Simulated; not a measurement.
**NaH/NaF: band offsets and transmission through a thin layer**

Is the second crystal in NaH/NaF a barrier for electrons, for holes, or both? The lead is NaH rock salt(001) and the layer set into it NaF rock salt(001), on a common net of side 3.422 Å (+0.0 % and +3.0 % against typed lattice constants near PBE's). Layer spacings come from each crystal relaxed along the normal on that net, and the joins take the mean spacing. The first steps treat the bulk crystals alone. r2SCAN has lattice constants of its own, so the true strain differs.

Program: an electronic-structure code. Level of theory: r2SCAN DFT, plane waves, PAW files, in the first sound run; inputs show where later runs differ. Results are calculated unless marked as measured.

## 1. The structure

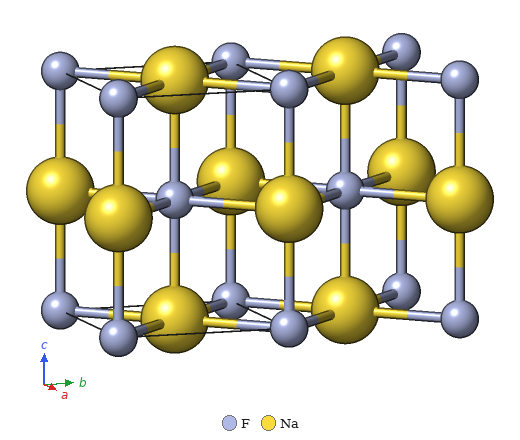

The starting structure, seen slightly off an axis (fluorine light blue, sodium yellow). 1×2×1 cells are drawn. Some periodic images of atoms are drawn too.

## 2. Relaxing along the normal, strain 0.0297, crystal NaF rock salt(001)

The crystal is held to the common net and relaxed along the normal.

The input, input.yaml:

```yaml
crystal:
  lattice:
    - [3.422, 0.0, 0.0]
    - [0.0, 3.422, 0.0]
    - [0.0, 0.0, 4.6023928327]
  atoms:
    - { symbol: F, position: [0.0, 0.0, 0.0] }
    - { symbol: Na, position: [0.5, 0.5, 0.0] }
    - { symbol: F, position: [0.5, 0.5, 0.5] }
    - { symbol: Na, position: [0.0, 0.0, 0.5] }
kpoints:
  mp_grid: { grid: [8, 8, 6] }
scf:
  occupations: { method: fixed }
  max_iter: 120
hamiltonian:
  xc: r2scan
output: {}
relax:
  f_tol: 0.01
  max_steps: 40
  cell: { fix: [a, b, angles] }
```

Run with:

```
dft run input.yaml --threads 4 --pin off --max-ram 8192MiB --backend cpu --events-out ev --progress --plain --runs-dir out
```

Numbers of over 12 decimals in the logs are rounded to 6 here.

The program printed:

```text
Engine: dft, aarch64-unknown-linux-gnu
Pseudopotentials: kind: paw
Pseudopotential: F, paw, valence charge 7, recommended cutoff 500 eV (meta_gga), F.paw
Pseudopotential: Na, paw, valence charge 9, recommended cutoff 500 eV (meta_gga), Na.paw
Functional definition: r2SCAN
  parameter k0 = 0.174
  parameter k1 = 0.065
  parameter a1 = 4.9479
  exchange = r2scan_x(k0 = k0, k1 = k1, a1 = a1)
  correlation = r2scan_c
Crystal: 4 atoms, lattice volume = 53.894 Å³
Basis set: ecut = 500 eV, 1361 PW (Γ), exchange–correlation on 100×100×144 points (64 copies of the dense FFT grid, shifted against one another)
Bands: 20, of which v1, the nominal top of the filled ones, is band 16 counted from 1 (15 counted from 0)
Symmetry: 32 space group operations
Space group: I4/mmm (ITA 139), of the structure as read, at distance tolerance 3.8e-5 Å
k-points: 60 of 384
Non-local potential: F, projectors of the file, l = 0: 2, l = 1: 2, l = 2: 1
Non-local potential: Na, projectors of the file, l = 0: 3, l = 1: 2, l = 2: 1
PAW form: soft (Blöchl's): semilocal exchange-correlation on the pseudo side does not see the compensation charge
PAW frozen core: F, regenerated for the run's functional (the file was generated under x = pbe(κ = 0.804, μ = 0.219515), c = pbe(β = 0.066725))
PAW frozen core: Na, regenerated for the run's functional (the file was generated under x = pbe(κ = 0.804, μ = 0.219515), c = pbe(β = 0.066725))
PAW one-centre angular grid: F, 302 points (default); XC on 160 Gauss nodes
PAW one-centre angular grid: Na, 302 points (default); XC on 339 of its mesh's 2595 points in the sphere
Initial density: superposition of atomic densities (neutral atoms: chi_scale 0, normalization atom), corrected by the library's trained network
Initial wavefunctions: pseudopotential atomic-orbital guess
Functional: x = r2scan, c = r2scan; τ floored in thin density (d = 2e-4 eV/Å³)
SCF iter   1: F=—  HF=-4602.585306 eV  |F-HF|=—  |Δ(HF+E_count)|=         —  Δρ=9.54e-3  dr2=3.21e-2  dr2_τ=5.02e-2  ethr=1.77e-3  ⟨swp⟩=4.3  Hψ=4993  notcnv=0  defer=106
preconditioner: auto → none  [insulator: Δε(μ)=6.940 eV  Ē_g=24.423 eV  n_scr=14 (ndim 8)  ℏωp=26.8 eV  f_vac=0.145  ε∞_Penn≈2.2]
SCF iter   2: F=—  HF=-4602.646186 eV  |F-HF|=—  |Δ(HF+E_count)|=   6.09e-2  Δρ=4.10e-3  dr2=2.51e-3  dr2_τ=1.08e-3  ethr=1.00e-4  ⟨swp⟩=3.0  Hψ=2874  notcnv=0  defer=118
SCF iter   3: F=—  HF=-4602.646294 eV  |F-HF|=—  |Δ(HF+E_count)|=   1.08e-4  Δρ=1.17e-3  dr2=5.88e-4  dr2_τ=9.69e-5  ethr=7.84e-6  ⟨swp⟩=2.0  Hψ=2162  notcnv=0  defer=118
SCF iter   4: F=—  HF=-4602.646216 eV  |F-HF|=—  |Δ(HF+E_count)|=   7.76e-5  Δρ=5.26e-4  dr2=3.52e-5  dr2_τ=1.10e-5  ethr=1.84e-6  ⟨swp⟩=2.0  Hψ=1632  notcnv=0  defer=116
SCF iter   5: F=—  HF=-4602.646219 eV  |F-HF|=—  |Δ(HF+E_count)|=   2.89e-6  Δρ=3.72e-5  dr2=1.23e-7  dr2_τ=8.56e-8  ethr=1.10e-7  ⟨swp⟩=3.0  Hψ=2150  notcnv=0
SCF iter   6: F=-4602.646219 eV  HF=-4602.646219 eV  |F-HF|=2.65e-9  |Δ(HF+E_count)|=   3.45e-7  Δρ=5.54e-6  dr2=6.25e-9  dr2_τ=1.43e-9  ethr=3.13e-10  ⟨swp⟩=4.0  Hψ=4316  notcnv=0
SCF 1 converged in 6 iterations: F = -4602.646219 eV  dr2 = 6.25e-9
  greatest PAW one-centre occupation: 1.000 electrons in one spin orbital (limit 2), on the Na atom at site 3 (counted from 0), in its partial waves of l = 0
relax step   1: F+E_penalty+E_count = -4602.64621942 eV  Δ(F+E_penalty+E_count) = +0.000e0 eV  max|allowed force component| = 1.353e-29 eV/Å  Δτ_max = 0.0000 Å  P = -4.232 GPa  Ω = 53.894 Å³  fix = [a, b, alpha, beta, gamma]  reactions: a -5.199, b -5.199 GPa  (6 SCF iters, dr2 threshold 1.00e-7 eV, accepted)
Crystal: 4 atoms, lattice volume = 53.581 Å³
Basis set: ecut = 500 eV, 1337 PW (Γ), exchange–correlation on 100×100×144 points (64 copies of the dense FFT grid, shifted against one another)
Initial density: handed on by an earlier stage of this run
Initial wavefunctions: those handed on with the density
iter 1 solved again at ethr=3.66e-7 eV; its pass at ethr=3.10e-3 eV (dr2=1.17e-4 eV) is discarded
SCF iter   1: F=—  HF=-4602.649122 eV  |F-HF|=—  |Δ(HF+E_count)|=         —  Δρ=5.67e-4  dr2=1.42e-4  dr2_τ=9.24e-4  ethr=3.66e-7  ⟨swp⟩=2.0  Hψ=5502  notcnv=0  defer=56
automatic band count: iteration 1 solves 19 bands in place of 20: the levels show a gap, and the empty bands left out lie too high to hold charge; the band table lists the bands solved (type scf.n_extra_bands for more)
preconditioner: auto → none  [insulator: Δε(μ)=6.732 eV  Ē_g=23.445 eV  n_scr=14 (ndim 8)  ℏωp=26.8 eV  f_vac=0.160  ε∞_Penn≈2.3]
SCF iter   2: F=—  HF=-4602.650270 eV  |F-HF|=—  |Δ(HF+E_count)|=   1.15e-3  Δρ=2.98e-4  dr2=2.32e-5  dr2_τ=4.88e-6  ethr=3.66e-7  ⟨swp⟩=2.0  Hψ=2221  notcnv=0  defer=59
SCF iter   3: F=—  HF=-4602.650270 eV  |F-HF|=—  |Δ(HF+E_count)|=   5.79e-7  Δρ=1.17e-4  dr2=3.83e-6  dr2_τ=7.11e-7  ethr=7.23e-8  ⟨swp⟩=2.9  Hψ=1976  notcnv=0  defer=59
SCF iter   4: F=-4602.650270 eV  HF=-4602.650270 eV  |F-HF|=5.37e-8  |Δ(HF+E_count)|=   8.53e-8  Δρ=3.51e-5  dr2=2.98e-7  dr2_τ=4.56e-8  ethr=1.25e-9  ⟨swp⟩=2.4  Hψ=3908  notcnv=0
SCF 2 converged in 4 iterations: F = -4602.650270 eV  dr2 = 2.98e-7
relax step   2: F+E_penalty+E_count = -4602.65026951 eV  Δ(F+E_penalty+E_count) = -4.050e-3 eV  max|allowed force component| = 1.005e-29 eV/Å  Δτ_max = 0.0000 Å  P = -3.972 GPa  Ω = 53.581 Å³  energy of the carried Pulay correction = +1.418e-4 eV  fix = [a, b, alpha, beta, gamma]  reactions: a -5.112, b -5.112 GPa  (4 SCF iters, dr2 threshold 4.00e-7 eV, accepted)
Crystal: 4 atoms, lattice volume = 52.700 Å³
Basis set: ecut = 500 eV, 1329 PW (Γ), exchange–correlation on 100×100×144 points (64 copies of the dense FFT grid, shifted against one another)
iter 1 solved again at ethr=3.42e-6 eV; its pass at ethr=3.10e-3 eV (dr2=1.10e-3 eV) is discarded
SCF iter   1: F=—  HF=-4602.647082 eV  |F-HF|=—  |Δ(HF+E_count)|=         —  Δρ=1.58e-3  dr2=1.05e-3  dr2_τ=7.55e-3  ethr=3.42e-6  ⟨swp⟩=2.0  Hψ=5695  notcnv=0  defer=52
automatic band count: iteration 1 solves 19 bands in place of 20: the levels show a gap, and the empty bands left out lie too high to hold charge; the band table lists the bands solved (type scf.n_extra_bands for more)
preconditioner: auto → none  [insulator: Δε(μ)=6.819 eV  Ē_g=23.577 eV  n_scr=14 (ndim 8)  ℏωp=27.1 eV  f_vac=0.153  ε∞_Penn≈2.3]
SCF iter   2: F=—  HF=-4602.654726 eV  |F-HF|=—  |Δ(HF+E_count)|=   7.64e-3  Δρ=7.94e-4  dr2=1.67e-4  dr2_τ=3.72e-5  ethr=3.27e-6  ⟨swp⟩=3.0  Hψ=2338  notcnv=0  defer=59
SCF iter   3: F=—  HF=-4602.654730 eV  |F-HF|=—  |Δ(HF+E_count)|=   4.73e-6  Δρ=3.04e-4  dr2=2.51e-5  dr2_τ=4.14e-6  ethr=5.21e-7  ⟨swp⟩=2.7  Hψ=2086  notcnv=0  defer=56
SCF iter   4: F=—  HF=-4602.654729 eV  |F-HF|=—  |Δ(HF+E_count)|=   1.48e-6  Δρ=1.05e-4  dr2=2.86e-6  dr2_τ=3.89e-7  ethr=7.85e-8  ⟨swp⟩=2.0  Hψ=1690  notcnv=0  defer=59
SCF iter   5: F=-4602.654729 eV  HF=-4602.654729 eV  |F-HF|=3.99e-8  |Δ(HF+E_count)|=   6.21e-8  Δρ=1.31e-5  dr2=3.71e-8  dr2_τ=1.50e-8  ethr=1.25e-9  ⟨swp⟩=2.8  Hψ=4052  notcnv=0
SCF 3 converged in 5 iterations: F = -4602.654729 eV  dr2 = 3.71e-8
relax step   3: F+E_penalty+E_count = -4602.65472912 eV  Δ(F+E_penalty+E_count) = -4.460e-3 eV  max|allowed force component| = 7.131e-30 eV/Å  Δτ_max = 0.0000 Å  P = -3.135 GPa  Ω = 52.700 Å³  energy of the carried Pulay correction = +5.475e-4 eV  fix = [a, b, alpha, beta, gamma]  reactions: a -4.848, b -4.848 GPa  (5 SCF iters, dr2 threshold 4.00e-7 eV, accepted)
[...]
relax step   4: F+E_penalty+E_count = -4602.65477360 eV  Δ(F+E_penalty+E_count) = -4.448e-5 eV  max|allowed force component| = 8.628e-30 eV/Å  Δτ_max = 0.0000 Å  P = -3.267 GPa  Ω = 52.829 Å³  energy of the carried Pulay correction = +4.874e-4 eV  fix = [a, b, alpha, beta, gamma]  reactions: a -4.887, b -4.887 GPa  (4 SCF iters, dr2 threshold 2.11e-7 eV, accepted)
Initial wavefunctions: pseudopotential atomic-orbital guess (no wavefunctions were taken with the density)
iter 1 solved again at ethr=1.18e-8 eV; its pass at ethr=3.10e-3 eV (dr2=3.78e-6 eV) is discarded
SCF iter   1: F=—  HF=-4602.654231 eV  |F-HF|=—  |Δ(HF+E_count)|=         —  Δρ=8.30e-5  dr2=3.89e-7  dr2_τ=1.74e-6  ethr=1.18e-8  ⟨swp⟩=3.0  Hψ=8055  notcnv=0  defer=117
preconditioner: auto → none  [insulator: Δε(μ)=6.799 eV  Ē_g=24.179 eV  n_scr=14 (ndim 8)  ℏωp=27.0 eV  f_vac=0.160  ε∞_Penn≈2.2]
SCF iter   2: F=—  HF=-4602.654232 eV  |F-HF|=—  |Δ(HF+E_count)|=   3.79e-7  Δρ=4.09e-5  dr2=9.64e-8  dr2_τ=1.86e-7  ethr=1.22e-9  ⟨swp⟩=2.6  Hψ=1990  notcnv=0  defer=14
SCF iter   3: F=—  HF=-4602.654232 eV  |F-HF|=—  |Δ(HF+E_count)|=   2.81e-7  Δρ=5.84e-6  dr2=1.04e-8  dr2_τ=1.20e-9  ethr=3.01e-10  ⟨swp⟩=2.0  Hψ=2040  notcnv=0  defer=14
SCF iter   4: F=—  HF=-4602.654232 eV  |F-HF|=—  |Δ(HF+E_count)|=   2.48e-9  Δρ=1.29e-6  dr2=1.47e-10  dr2_τ=2.15e-10  ethr=3.25e-11  ⟨swp⟩=2.0  Hψ=1754  notcnv=0  defer=14
SCF iter   5: F=-4602.654232 eV  HF=-4602.654232 eV  |F-HF|=3.27e-11  |Δ(HF+E_count)|=  5.52e-10  Δρ=3.43e-7  dr2=1.09e-11  dr2_τ=1.14e-11  ethr=1.00e-12  ⟨swp⟩=4.0  Hψ=4279  notcnv=0
SCF 5 converged in 5 iterations: F = -4602.654232 eV  dr2 = 1.09e-11
relax step   5: F+E_penalty+E_count = -4602.65423179 eV  Δ(F+E_penalty+E_count) = +5.418e-4 eV  max|allowed force component| = 2.376e-29 eV/Å  Δτ_max = 0.0000 Å  P = -3.259 GPa  Ω = 52.829 Å³  fix = [a, b, alpha, beta, gamma]  reactions: a -4.882, b -4.882 GPa  stress off target by 1.38e-2 GPa on what of the cell is left free  SCF on the basis re-selected at this cell (its energy is not comparable with the rows above)  (5 SCF iters)
basis re-selected at this cell: Δ(F+E_penalty+E_count) = +5.418e-4 eV, ΔP = +0.008 GPa vs the last step (what re-selecting the basis moved, of the pressure what is left beyond the Pulay correction that the steps carried, after the strain that the cell walked since its last selection, with what the two solves' SCF thresholds leave and, on support functions, any second-order correction that the steps lacked; it is no m [...]
SCF converged after 5 iterations
Free energy (F): -4602.654232 eV
Harris-Foulkes:  -4602.654232 eV  (|F-HF|=3.27e-11)
Internal energy: -4602.654232 eV  (E = F + TS)
E sigma→0 (E₀):  -4602.654232 eV
Fermi energy:    -0.030377 eV
--- Per-component energies (eV) ---
  E_band       = -519.987923
  E_kinetic    = 660.248526
  E_local      = -3474.778356  (includes V_loc(G=0)·N_el)
  E_nonlocal   = 377.338641
  E_hartree    = 1240.093553
  E_xc         = -234.218842
  E_vxc        = -346.766164  (∫ρ·V_xc dr)
  E_paw        = -941.167173  (= ΣΔE_a)
  E_vpaw       = -243.972495  (= ΣTr[D̂ρ^β])
  E_aug_tail   = 0.002059  (compensation charges beyond the density's cutoff)
  E_vtau       = 27.752708  (kinetic-family band-sum trace: ∫τ·v_τ [+ j·A + Jᵃ·Aᵃ] dr)
  E_ewald      = -2230.057322
  E_core_change = -0.115318  (= ΣΔE_core)
  E_smearing   = -0.000000  (= −TS)
  E_closure    = -0.000000  (closes the sum)
  Σ components = -4602.654232   (vs F -4602.654232, Δ=0.00e0)
--- Forces (eV/Å), atoms counted from 1 ---
  atom   1  F     -0.00000000    -0.00000000     0.00000000
  atom   2  Na     0.00000000     0.00000000     0.00000000
  atom   3  F     -0.00000000     0.00000000     0.00000000
  atom   4  Na    -0.00000000    -0.00000000    -0.00000000
  max |Σ_I F_I| component: 2.54e-29 eV/Å
--- Stress (GPa, compression-positive) ---
       -4.881512       0.000000       0.000000
       -0.000000      -4.881512       0.000000
        0.000000       0.000000      -0.013779
  P = ⅓ Tr σ = -3.2589 GPa (-32.589 kbar)
--- Relaxed structure (4 steps of the walk, 4 accepted, 1 SCFs on fresh bases) ---
  F+E_penalty+E_count = -4602.65423179 eV   max|allowed force component| = 2.376e-29 eV/Å   (the final SCF, on the basis selected at the relaxed cell)
  cell:  # Å, volume = 52.8295 Å³
    - [3.422, 0, 0.0]
    - [0, 3.422, 0.0]
    - [0.0, 0.0, 4.511452]
  atoms:
    - { symbol: F, position: [0, 0, 0.0] }
    - { symbol: Na, position: [0.500000, 0.500000, 0.0] }
    - { symbol: F, position: [0.500000, 0.500000, 0.500000] }
    - { symbol: Na, position: [0, 0, 0.500000] }
```

Elapsed: 8.4 s, on 4 threads of Arm Neoverse V1, shared host; peak memory 0.47 GiB; 31 s of CPU time.

Relaxation path:

```tsv
step	energy less that of the first step (eV)	largest force component (eV/Å)	pressure (GPa)	volume (Å³)
1	0.0000	0.0000	-4.23	53.89
2	-0.0041	0.0000	-3.97	53.58
3	-0.0085	0.0000	-3.13	52.70
4	-0.0086	0.0000	-3.27	52.83
5*	-0.0080	0.0000	-3.26	52.83
```

Relaxation steps marked * repeat the geometry before them on a plane-wave basis chosen anew for their cell, so energy and pressure can jump there.

Forces are held to the 32 operations that the run works with; a distortion that breaks them can't arise in this run.

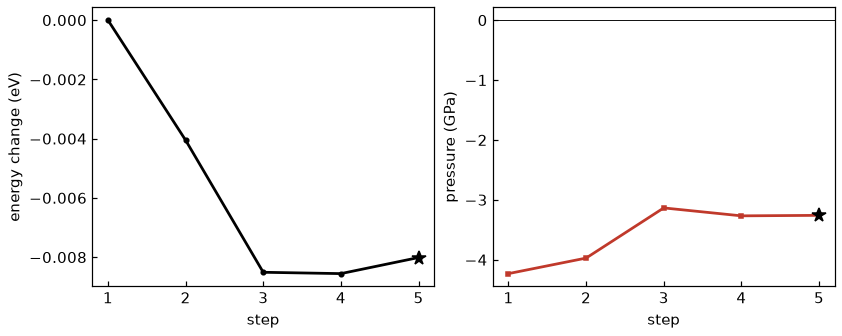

Energy and pressure along the relaxation. Stars mark steps on a basis chosen anew.

```tsv
conventional cell, symmetrised	before	after	change
a (Å)	3.422	3.422	+0.0 %
b (Å)	3.422	3.422	+0.0 %
c (Å)	4.602	4.511	-2.0 %
volume (Å³/atom)	13.47	13.21	-2.0 %
```

Final coordinates:

```xyz
4
Lattice="3.4220 0.0000 0.0000 0.0000 3.4220 0.0000 0.0000 0.0000 4.5115" Properties=species:S:1:pos:R:3 pbc="T T T"
F     0.0000    0.0000    0.0000
Na    1.7110    1.7110    0.0000
F     1.7110    1.7110    2.2557
Na    0.0000    0.0000    2.2557
```

This step gave:

| Item | Value |
| --- | --- |
| free energy | -4602.6542 eV |
| Fermi energy | -0.03038 eV |
| pressure | -3.259 GPa |

## 3. Band edges, strain 0.0297, crystal NaF rock salt(001)

The band edges of this cell are searched, off the mesh as well.

Changes to input.yaml since step 2:

```diff
@@ -4,3 +4,3 @@
     - [0.0, 3.422, 0.0]
-    - [0.0, 0.0, 4.6023928327]
+    - [0.0, 0.0, 4.5114515234]
   atoms:
@@ -12,2 +12,3 @@
   mp_grid: { grid: [8, 8, 6] }
+  band_path: { path: [VBM, CBM], npoints: 24 }
 scf:
@@ -17,6 +18,7 @@
   xc: r2scan
-output: {}
-relax:
-  f_tol: 0.01
-  max_steps: 40
-  cell: { fix: [a, b, angles] }
+output:
+  eigenvalues: true
+checkpoint:
+  write: NaF.run
+  compress: false
+  write_wavefunctions: false
```

The program printed:

```text
[...]
Crystal: 4 atoms, lattice volume = 52.829 Å³
Basis set: ecut = 500 eV, 1337 PW (Γ), exchange–correlation on 100×100×144 points (64 copies of the dense FFT grid, shifted against one another)
Bands: 20, of which v1, the nominal top of the filled ones, is band 16 counted from 1 (15 counted from 0)
Symmetry: 32 space group operations
[...]
k-points: 60 of 384
[...]
SCF iter   1: F=—  HF=-4602.593231 eV  |F-HF|=—  |Δ(HF+E_count)|=         —  Δρ=9.57e-3  dr2=3.12e-2  dr2_τ=5.15e-2  ethr=1.77e-3  ⟨swp⟩=4.4  Hψ=4876  notcnv=0  defer=109
[...]
SCF iter   6: F=-4602.654232 eV  HF=-4602.654232 eV  |F-HF|=2.71e-9  |Δ(HF+E_count)|=   3.41e-7  Δρ=5.18e-6  dr2=5.35e-9  dr2_τ=1.12e-9  ethr=3.13e-10  ⟨swp⟩=3.8  Hψ=3773  notcnv=0
SCF 1 converged in 6 iterations: F = -4602.654232 eV  dr2 = 5.35e-9
[...]
NSCF: frozen V_eff on 40 k-points
[...]
SCF converged after 6 iterations
Free energy (F): -4602.654232 eV
[...]
Internal energy: -4602.654232 eV  (E = F + TS)
E sigma→0 (E₀):  -4602.654232 eV
Fermi energy:    -0.030407 eV
[...]
--- Band table (eV; the first three rows and the last of 60) ---
  k-point 0: bands = [... 12 lower, -0.4788, -0.0435, -0.0304, -0.0304, 6.7686, 13.3796, 14.1451, 14.4365]
  k-point 1: bands = [... 12 lower, -0.4520, -0.1996, -0.0640, -0.0640, 7.1013, 12.4500, 13.5858, 16.2795]
  k-point 2: bands = [... 12 lower, -0.3765, -0.3765, -0.1528, -0.1528, 7.9918, 10.7639, 14.2039, 16.6577]
  k-point 59: bands = [... 12 lower, -0.8143, -0.8143, -0.6190, -0.6190, 13.5128, 13.5128, 13.5128, 13.5128]
```

The job ended after 3.9 s (4 threads; peak memory 0.42 GiB; 14 s of CPU time).

This step gave:

```yaml
fermi_energy: -0.03041 eV
gap_on_the_k_mesh: 6.799 eV
gap_on_path: 6.799 eV, by band count; negative where bands overlap
edge_places_on_path: 0, 0 1/A along the path
```

Levels at VBM (eV): -1.10, -0.45, -0.45, -0.01, 0.00, 0.00, 6.80.

The searched edges give 6.80 eV, as on the mesh.

(Part 1 of 4 ends here.)

[Logs are printed without paths, hosts, clocks, repeated set-up lines and the standing remarks that a program may print on its own settings, such as how far it seeks lower states.]

[Hosts, paths, dates, database ids (printed as entryN), source tags and the programs' standing remarks are cut or masked in the printed files.]
